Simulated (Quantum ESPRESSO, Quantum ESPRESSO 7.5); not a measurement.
## puckered GeS, 1 layer, stepped through strain along the second axis

What law, if any, do the results for puckered GeS, 1 layer follow against strain along the second axis?

Program: Quantum ESPRESSO 7.5. Level of theory: plane-wave DFT, PBE, GBRV ultrasoft pseudopotentials. Results are calculated unless marked as measured.

### 1. Set-up

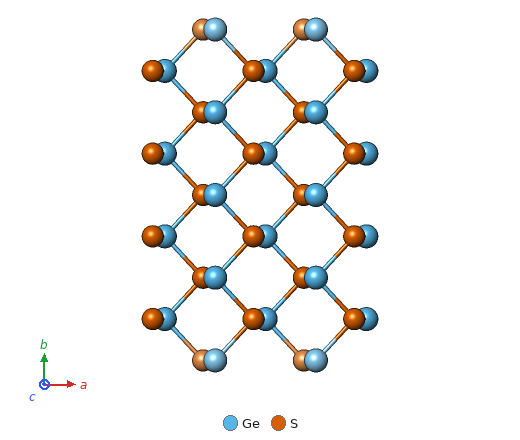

Start, viewed from above; germanium blue, sulfur orange. 2×3×1 cells are drawn. Some periodic images of atoms are drawn too.

The cell holds 4 atoms: 2 Ge and 2 S. Cell: a = 4.470 Å, b = 3.670 Å, c = 17.440 Å, α = 90.0°, β = 90.0°, γ = 90.0°. It derives from GeS. Vacuum lies along c.

Set-up: Cell and atoms are first relaxed; each strained cell is then held, the other axis too, and the atoms relax in it. A periodic run with 15 Å of vacuum in the starting cell gives the vacuum levels, and bands follow along a path.

Members -2, -1, 0, 1 and 2 took the same steps and show in the table alone.

### 2. Relaxing cell and ions of the reference

What the set-up leaves free in this member is relaxed.

Input file ref.relax.in:

```
&control
  prefix = 'ref.relax'
  outdir = './out'
  pseudo_dir = './pseudo'
  nstep = 80
  forc_conv_thr = 0.0004
  calculation = 'vc-relax'
  etot_conv_thr = 1e-06
/
&system
  ibrav = 0
  nat = 4
  ntyp = 2
  ecutwfc = 50
  ecutrho = 250
  occupations = 'smearing'
  smearing = 'fd'
  degauss = 0.004
/
&electrons
  conv_thr = 1e-09
  mixing_beta = 0.4
  electron_maxstep = 120
  mixing_mode = 'plain'
/
&ions
/
&cell
  cell_dofree = '2Dxy'
  press_conv_thr = 0.3
/
ATOMIC_SPECIES
  Ge  72.6300  ge_pbe_v1.4.uspp.F.UPF
  S   32.0600  s_pbe_v1.4.uspp.F.UPF
CELL_PARAMETERS angstrom
  4.47000000000000 0.00000000000000 0.00000000000000
  0.00000000000000 3.67000000000000 0.00000000000000
  0.00000000000000 0.00000000000000 17.44000000000000
ATOMIC_POSITIONS crystal
  Ge  0.060000000000 0.000000000000 0.430045871560
  S   0.440000000000 0.500000000000 0.435779816514
  S   0.940000000000 0.000000000000 0.564220183486
  Ge  0.560000000000 0.500000000000 0.569954128440
K_POINTS automatic
  8 8 1 0 0 0
```

The run is started by

```console
OMP_NUM_THREADS=1 mpirun -n 4 pw.x -nk 4 -in ref.relax.in > ref.relax.out
```

The program printed:

```text
Program PWSCF v.7.5 starts
[citation notice left out]

     Parallel version (MPI & OpenMP), running on       4 processor cores
     Number of MPI processes:                 4
     Threads/MPI process:                     1

     MPI processes distributed on     1 nodes
[...]
Current dimensions of program PWSCF are:
     Max number of different atomic species (ntypx) = 10
     Max number of k-points (npk) =  40000
     Max angular momentum in pseudopotentials (lmaxx) =  4
     Message from routine setup:
     using ibrav=0 with symmetry is DISCOURAGED, use correct ibrav instead

     K-points division:     npool     =       4
     Subspace diagonalization in iterative solution of the eigenvalue problem:
     a serial algorithm will be used

     G-vector sticks info
     --------------------
     sticks:   dense  smooth     PW     G-vecs:    dense   smooth      PW
     Sum        1165     933    281               128885    92213   14713

     Using Slab Decomposition

     bravais-lattice index     =            0
     lattice parameter (alat)  =       8.4471  a.u.
     unit-cell volume          =    1930.7083 (a.u.)^3
     number of atoms/cell      =            4
     number of atomic types    =            2
     number of electrons       =        40.00
     number of Kohn-Sham states=           24
     kinetic-energy cutoff     =      50.0000  Ry
     charge density cutoff     =     250.0000  Ry
     scf convergence threshold =      1.0E-09
     mixing beta               =       0.4000
     number of iterations used =            8  plain     mixing
     energy convergence thresh.=      1.0E-06
     force convergence thresh. =      4.0E-04
     press convergence thresh. =      3.0E-01
     Exchange-correlation=  SLA  PW   PBX  PBC
                           (   1   4   3   4   0   0   0)
     nstep                     =           80

     celldm(1)=   8.447076  celldm(2)=   0.000000  celldm(3)=   0.000000
     celldm(4)=   0.000000  celldm(5)=   0.000000  celldm(6)=   0.000000

     crystal axes: (cart. coord. in units of alat)
               a(1) = (   1.000000   0.000000   0.000000 )
               a(2) = (   0.000000   0.821029   0.000000 )
               a(3) = (   0.000000   0.000000   3.901566 )

     reciprocal axes: (cart. coord. in units 2 pi/alat)
               b(1) = (  1.000000  0.000000  0.000000 )
               b(2) = (  0.000000  1.217984  0.000000 )
               b(3) = (  0.000000  0.000000  0.256307 )

     PseudoPot. # 1 for Ge read from file:
     ./pseudo/ge_pbe_v1.4.uspp.F.UPF
     Pseudo is Ultrasoft + core correction, Zval = 14.0
     Generated by new atomic code, or converted to UPF format
     Using radial grid of  873 points,  6 beta functions with:
                l(1) =   0
                l(2) =   0
                l(3) =   1
                l(4) =   1
                l(5) =   2
                l(6) =   2
     Q(r) pseudized with  8 coefficients,  rinner =    1.400   1.400   1.400
                                                       1.400   1.400

     PseudoPot. # 2 for S  read from file:
     ./pseudo/s_pbe_v1.4.uspp.F.UPF
     Pseudo is Ultrasoft + core correction, Zval =  6.0
     Generated by new atomic code, or converted to UPF format
     Using radial grid of  907 points,  6 beta functions with:
                l(1) =   0
                l(2) =   0
                l(3) =   1
                l(4) =   1
                l(5) =   2
                l(6) =   2
     Q(r) pseudized with  8 coefficients,  rinner =    1.300   1.300   1.300
                                                       1.300   1.300

     atomic species   valence    mass     pseudopotential
     Ge               14.00    72.63000     Ge( 1.00)
     S                 6.00    32.06000     S ( 1.00)

      4 Sym. Ops. (no inversion) found ( 2 have fractional translation)

   Cartesian axes

     site n.     atom                  positions (alat units)
         1        Ge     tau(   1) = (   0.0600000   0.0000000   1.6778523  )
         2        S      tau(   2) = (   0.4400000   0.4105145   1.7002237  )
         3        S      tau(   3) = (   0.9400000   0.0000000   2.2013423  )
         4        Ge     tau(   4) = (   0.5600000   0.4105145   2.2237136  )

     number of k points=    25  Fermi-Dirac smearing, width (Ry)=  0.0040
                       cart. coord. in units 2pi/alat
        k(    1) = (   0.0000000   0.0000000   0.0000000), wk =   0.0312500
        k(    2) = (   0.0000000   0.1522480   0.0000000), wk =   0.0625000
        k(    3) = (   0.0000000   0.3044959   0.0000000), wk =   0.0625000
        k(    4) = (   0.0000000   0.4567439   0.0000000), wk =   0.0625000
        k(    5) = (   0.0000000  -0.6089918   0.0000000), wk =   0.0312500
        k(    6) = (   0.1250000   0.0000000   0.0000000), wk =   0.0625000
        k(    7) = (   0.1250000   0.1522480   0.0000000), wk =   0.1250000
        k(    8) = (   0.1250000   0.3044959   0.0000000), wk =   0.1250000
        k(    9) = (   0.1250000   0.4567439   0.0000000), wk =   0.1250000
        k(   10) = (   0.1250000  -0.6089918   0.0000000), wk =   0.0625000
[...]
k(   25) = (  -0.5000000  -0.6089918   0.0000000), wk =   0.0312500

     Dense  grid:   128885 G-vectors     FFT dimensions: (  48,  36, 180)

     Smooth grid:    92213 G-vectors     FFT dimensions: (  40,  32, 150)

     Estimated max dynamical RAM per process >     229.67 MB

     Estimated total dynamical RAM >     824.30 MB

     Initial potential from superposition of free atoms

     starting charge      39.9982, renormalised to      40.0000

     negative rho (up, down):  1.750E-04 0.000E+00
     Starting wfcs are   26 randomized atomic wfcs

     total cpu time spent up to now is        2.2 secs

     per-process dynamical memory:   118.7 Mb

     Self-consistent Calculation

     iteration #  1     ecut=    50.00 Ry     beta= 0.40
     Davidson diagonalization with overlap
     ethr =  1.00E-02,  avg # of iterations =  2.5

     Threshold (ethr) on eigenvalues was too large:
     Diagonalizing with lowered threshold

     Davidson diagonalization with overlap
     ethr =  3.69E-04,  avg # of iterations =  2.0

     negative rho (up, down):  2.258E-04 0.000E+00

     total cpu time spent up to now is        8.3 secs

     total energy              =    -475.53684215 Ry
     estimated scf accuracy    <       0.14415072 Ry

     iteration #  2     ecut=    50.00 Ry     beta= 0.40
[...]
negative rho (up, down):  2.681E-04 0.000E+00

[...]
NEW-OLD atomic charge density approx. for the potential
     New effective cutoffs (rho, wfc):  250.52   50.16

     negative rho (up, down):  3.551E-04 0.000E+00

     total cpu time spent up to now is       77.6 secs

     per-process dynamical memory:   125.8 Mb

     Self-consistent Calculation

     iteration #  1     ecut=    50.00 Ry     beta= 0.40
     Davidson diagonalization with overlap
     ethr =  1.00E-06,  avg # of iterations =  4.6

     Threshold (ethr) on eigenvalues was too large:
     Diagonalizing with lowered threshold

     Davidson diagonalization with overlap
     ethr =  2.14E-08,  avg # of iterations =  4.5

     negative rho (up, down):  3.567E-04 0.000E+00

     total cpu time spent up to now is       87.1 secs

     total energy              =    -475.56572212 Ry
     estimated scf accuracy    <       0.00001069 Ry

[...]
iteration #  7     ecut=    50.00 Ry     beta= 0.40
[...]
negative rho (up, down):  3.592E-04 0.000E+00

[...]
End of self-consistent calculation

[...]
the Fermi energy is    -0.6929 ev

!    total energy              =    -475.56572338 Ry
     estimated scf accuracy    <          3.1E-11 Ry
     smearing contrib. (-TS)   =      -0.00000000 Ry
     internal energy E=F+TS    =    -475.56572338 Ry

     The total energy is F=E-TS. E is the sum of the following terms:
     one-electron contribution =   -1333.59879951 Ry
     hartree contribution      =     685.93720331 Ry
     xc contribution           =    -133.25742072 Ry
     ewald contribution        =     305.35329354 Ry

     convergence has been achieved in   7 iterations

     negative rho (up, down):  3.592E-04 0.000E+00

     Forces acting on atoms (cartesian axes, Ry/au):

     atom    1 type  1   force =     0.00315415    0.00000000   -0.00387778
     atom    2 type  2   force =    -0.00315415    0.00000000    0.00157360
     atom    3 type  2   force =    -0.00315415    0.00000000   -0.00157360
     atom    4 type  1   force =     0.00315415    0.00000000    0.00387778

     Total force =     0.008650     Total SCF correction =     0.000012

     Computing stress (Cartesian axis) and pressure

     negative rho (up, down):  3.592E-04 0.000E+00
          total   stress  (Ry/bohr**3)                   (kbar)     P=       -0.70
  -0.00001525   0.00000000   0.00000000           -2.24        0.00        0.00
   0.00000000  -0.00000385   0.00000000            0.00       -0.57        0.00
   0.00000000   0.00000000   0.00000479            0.00        0.00        0.70

     Energy error            =      2.3E-04 Ry
     Gradient error          =      3.9E-03 Ry/Bohr
     Cell gradient error     =      2.2E+00 kbar

     number of scf cycles    =   3
     number of bfgs steps    =   2

     enthalpy           old  =    -475.5654944398 Ry
     enthalpy           new  =    -475.5657233827 Ry

     CASE: enthalpy          _new < enthalpy          _old

     new trust radius        =       0.0163131257 bohr
     new conv_thr            =            9.7E-11 Ry

     new unit-cell volume =   1923.50107 a.u.^3 (   285.03345 Ang^3 )
     density =      1.21980 g/cm^3

CELL_PARAMETERS (angstrom)
   4.456899160   0.000000000   0.000000000
   0.000000000   3.667047555   0.000000000
   0.000000000   0.000000000  17.440000000

ATOMIC_POSITIONS (crystal)
Ge               0.0630286834        0.0000000000        0.4293490061
S                0.4369713166        0.5000000000        0.4359801957
S                0.9369713166        0.0000000000        0.5640198043
Ge               0.5630286834        0.5000000000        0.5706509939

[...]
NEW-OLD atomic charge density approx. for the potential
     New effective cutoffs (rho, wfc):  251.11   50.29

     negative rho (up, down):  3.515E-04 0.000E+00

     total cpu time spent up to now is      112.1 secs

     per-process dynamical memory:   125.8 Mb

[...]
!    total energy              =    -475.56594550 Ry
[...]
Total force =     0.006041     Total SCF correction =     0.000009
[...]
number of bfgs steps    =   3
[...]
new trust radius        =       0.0220808674 bohr
[...]
!    total energy              =    -475.56607670 Ry
[...]
Total force =     0.006600     Total SCF correction =     0.000022
[...]
number of bfgs steps    =   4
[...]
new trust radius        =       0.0085995465 bohr
[...]
!    total energy              =    -475.56612749 Ry
[...]
Total force =     0.006728     Total SCF correction =     0.000018
[...]
number of bfgs steps    =   5
[...]
WARNING: bfgs curvature condition failed, Theta= 0.997
     new trust radius        =       0.0128989029 bohr
[...]
!    total energy              =    -475.56621608 Ry
[...]
Total force =     0.006229     Total SCF correction =     0.000026
[...]
number of bfgs steps    =   6
[...]
new trust radius        =       0.0193482303 bohr
[...]
!    total energy              =    -475.56649190 Ry
[...]
Total force =     0.000078     Total SCF correction =     0.000005
[...]
number of bfgs steps    =  21
[...]
new trust radius        =       0.0108270096 bohr
[...]
!    total energy              =    -475.56649516 Ry
[...]
Total force =     0.000413     Total SCF correction =     0.000008
[...]
number of bfgs steps    =  22
[...]
new trust radius        =       0.0160601249 bohr
[...]
Self-consistent Calculation

     iteration #  1     ecut=    50.00 Ry     beta= 0.40
     Davidson diagonalization with overlap
     ethr =  1.00E-06,  avg # of iterations =  3.0

     Threshold (ethr) on eigenvalues was too large:
     Diagonalizing with lowered threshold

     Davidson diagonalization with overlap
     ethr =  1.70E-09,  avg # of iterations =  6.0

     negative rho (up, down):  3.555E-04 0.000E+00

     total cpu time spent up to now is      779.0 secs

     total energy              =    -475.56650044 Ry
     estimated scf accuracy    <       0.00000061 Ry

[...]
iteration #  6     ecut=    50.00 Ry     beta= 0.40
[...]
negative rho (up, down):  3.548E-04 0.000E+00

[...]
End of self-consistent calculation

          k = 0.0000 0.0000 0.0000 ( 11567 PWs)   bands (ev):

   -25.6689 -25.6624 -25.6619 -25.6589 -25.6321 -25.6235 -25.6180 -25.6139
   -25.6064 -25.6011 -15.4668 -13.7806  -9.0927  -6.4242  -5.6800  -4.9386
    -4.3302  -3.0015  -2.9994  -1.5901   0.3185   1.3929   1.9673   2.8684

          k = 0.0000 0.1527 0.0000 ( 11551 PWs)   bands (ev):

   -25.6676 -25.6630 -25.6606 -25.6595 -25.6316 -25.6236 -25.6185 -25.6148
   -25.6057 -25.6008 -15.3463 -13.7190  -9.1901  -6.7054  -5.5754  -4.9099
    -4.5326  -3.3504  -2.7515  -1.6631   0.4500   1.7058   2.0169   2.5748

          k = 0.0000 0.3054 0.0000 ( 11530 PWs)   bands (ev):

   -25.6665 -25.6655 -25.6588 -25.6568 -25.6302 -25.6243 -25.6197 -25.6171
   -25.6039 -25.6001 -15.0007 -13.5967  -9.4545  -7.5096  -5.2722  -5.0815
    -4.3659  -3.5540  -2.5453  -1.9208   0.6916   0.8367   2.0818   2.1338

          k = 0.0000 0.4581 0.0000 ( 11520 PWs)   bands (ev):

   -25.6681 -25.6680 -25.6552 -25.6534 -25.6285 -25.6254 -25.6206 -25.6194
   -25.6016 -25.5996 -14.4891 -13.6119  -9.6248  -8.5120  -5.0016  -4.8849
    -3.9527  -3.6033  -2.5020  -2.3229   0.1941   1.0193   1.3216   1.6384

          k = 0.0000-0.6108 0.0000 ( 11576 PWs)   bands (ev):

   -25.669
[key lines of the parts left out:]
total energy              =    -475.56650051 Ry
the Fermi energy is    -0.6759 ev
convergence has been achieved in   6 iterations
```

The job ended after 17 min (4 MPI ranks of Arm Neoverse V1, shared host; peak memory 0.96 GiB).

The steps of the relaxation (22 of 29):

```csv
step,energy less that of the first step (eV),largest force (eV/Å),volume (Å³)
1,0.0000,0.1866,286.10
2,-0.0027,0.1624,285.86
4,-0.0088,0.0912,285.03
5,-0.0106,0.0873,284.46
6,-0.0113,0.0937,284.32
8,-0.0141,0.0779,284.05
9,-0.0155,0.0439,283.93
10,-0.0157,0.0316,283.94
12,-0.0159,0.0124,284.00
13,-0.0159,0.0069,284.02
14,-0.0160,0.0063,284.05
16,-0.0160,0.0092,284.21
17,-0.0160,0.0105,284.36
18,-0.0161,0.0112,284.59
20,-0.0162,0.0084,285.41
21,-0.0162,0.0044,285.85
22,-0.0162,0.0011,286.03
24,-0.0164,0.0130,286.42
25,-0.0165,0.0173,286.54
26,-0.0166,0.0145,286.62
28,-0.0166,0.0007,286.63
29,-0.0167,0.0006,286.63
```

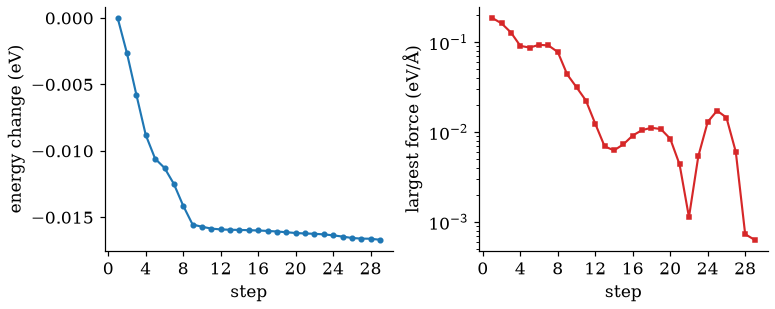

Energy and largest force along the relaxation.

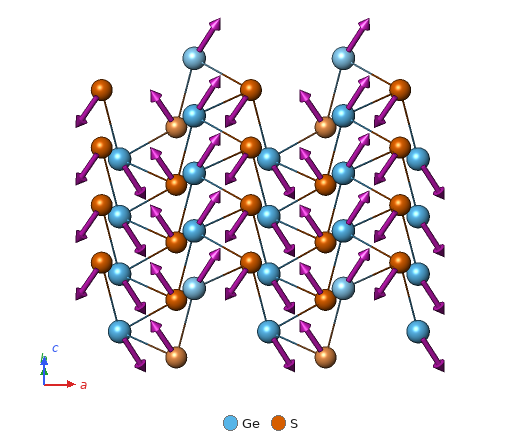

Displacements in the relaxation, exaggerated, measured against the changing cell; the longest in the cell stands for 0.07 Å. 2×3×1 cells are drawn. Some periodic images of atoms are drawn too.

```csv
cell as run,before,after,change
a (Å),4.470,4.515,+1.0 %
b (Å),3.670,3.640,-0.8 %
```

The atoms that moved most (Å, along periodic axes as changes of fractional coordinates times the final cell, across vacuum about the mean position):

```csv
atom,dx,dy,dz,length
Ge1,0.037,0.000,-0.065,0.074
Ge4,0.037,0.000,0.065,0.074
S2,-0.037,0.000,0.061,0.071
S3,-0.037,0.000,-0.061,0.071
```

Final coordinates:

```cif
data_structure
_symmetry_space_group_name_H-M 'P 1'
_symmetry_Int_Tables_number 1
_cell_length_a 4.5146
_cell_length_b 3.6404
_cell_length_c 17.4400
_cell_angle_alpha 90.000
_cell_angle_beta 90.000
_cell_angle_gamma 90.000
_cell_volume 286.63
loop_
_atom_site_label
_atom_site_type_symbol
_atom_site_fract_x
_atom_site_fract_y
_atom_site_fract_z
_atom_site_occupancy
Ge1 Ge 0.06814 0.00000 0.42634 1
S2 S 0.43186 0.50000 0.43925 1
S3 S 0.93186 0.00000 0.56075 1
Ge4 Ge 0.56814 0.50000 0.57366 1
```

 The last row is no step: it is a fresh SCF in the final cell with a new plane-wave basis, -0 meV from the row before.

Numbers from this step:

| Property | Result |
| --- | --- |
| free energy | -6470.4122 eV |
| Fermi energy | -0.6946 eV |

(Part 1 of 7 ends here.)

[Logs are printed without paths, hosts, clocks, repeated set-up lines and the standing remarks that a program may print on its own settings, such as how far it seeks lower states.]

[Hosts, paths, dates, database ids (printed as entryN), source tags and the programs' standing remarks are cut or masked in the printed files.]

[Maps of the electrostatic potential energy from the unnamed code leave out the sawtooth potential of an applied field or a dipole correction, so their vacuum need not be flat; planar profiles and work functions include it.]
